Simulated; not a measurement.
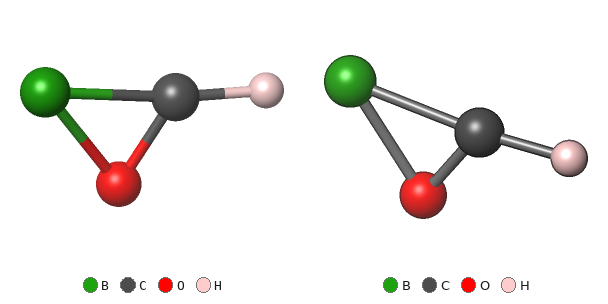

The same structure drawn twice, from different directions.

Question: Which formula does it have?

Answer: CHBO, 4 atoms: 1 carbon, 1 hydrogen, 1 boron and 1 oxygen.

Question: What is the point group of this geometry?

Answer: Cs.

Question: How many sets of symmetry-equivalent atoms are there?

Answer: 4: 1 B, 1 C, 1 O, 1 H.

Question: Count the bonded pairs by element.

Answer: 1 C–B, 1 B–O, 1 C–O, 1 C–H. Sticks follow a distance rule.

The parts below concern this one geometry. Atoms keep their numbers from picture to picture. The computed structure is the end point of a PBE0-D4/def2-TZVP optimisation. No frequency run is at hand to confirm it as a minimum.

## Electronic properties

No frequency run is at hand to confirm it as a minimum. Method: RKS PBE0-D4/def2-TZVPP.

Question: What is the LUMO energy (Kohn–Sham orbital)?

Answer: −3.21 eV.

Question: Estimate the HOMO energy (Kohn–Sham orbital).

Answer: −6.13 eV.

## Dipole moment

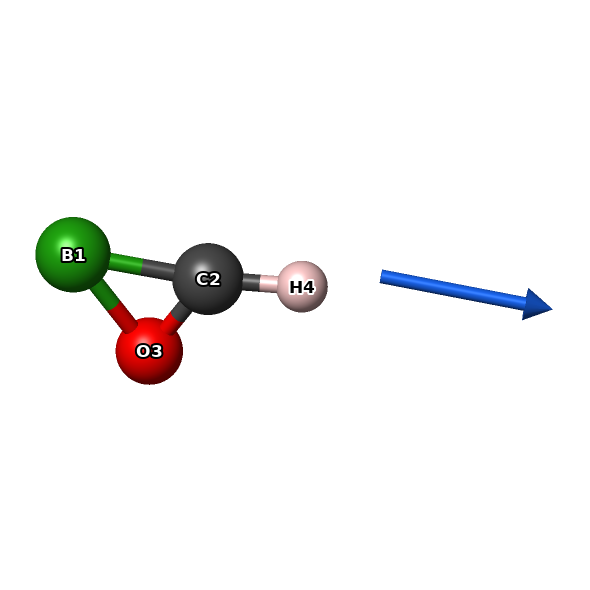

The arrow beside the molecule shows the direction of the dipole moment, from the negative to the positive end (its length means nothing). No frequency run is at hand to confirm it as a minimum. Properties computed with RKS PBE0-D4/def2-TZVP.

Question: How large is the dipole moment?

Answer: 4.21 D; it points from the side of B1 to the side of H4 (the outermost atoms at the two ends).

## Charges

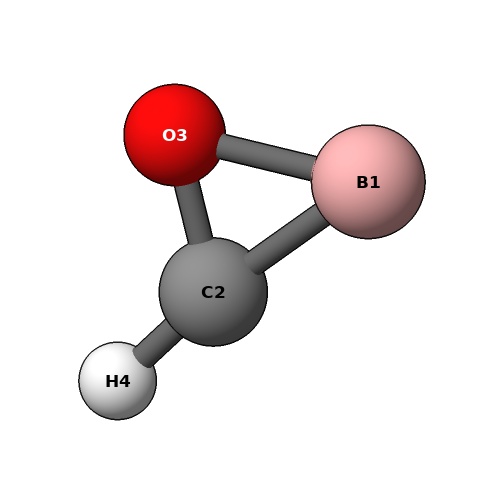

The questions are on Mulliken charges. No frequency run is at hand to confirm it as a minimum. Properties computed with RKS PBE0-D4/def2-TZVP.

Give the Mulliken charges atom by atom.

| atom | value (e) |
| --- | --- |
| B1 | −0.24 |
| C2 | 0.16 |
| O3 | −0.09 |
| H4 | 0.17 |

Mulliken values depend strongly on the basis set and can even reverse the polarity of a bond.

Wall times with 4 atoms in the input: PBE0-D4/def2-TZVPP, 0.7 s; PBE0-D4/def2-TZVP, 8 s. They ran on 2 threads of Arm Neoverse V2. Launch command: `dft run in.yaml --threads 2 --pin off --events-out ev --progress --plain --max-ram 4352MiB`. Each time covers all that its run computed. The hosts were shared with other jobs. The program was a development build.
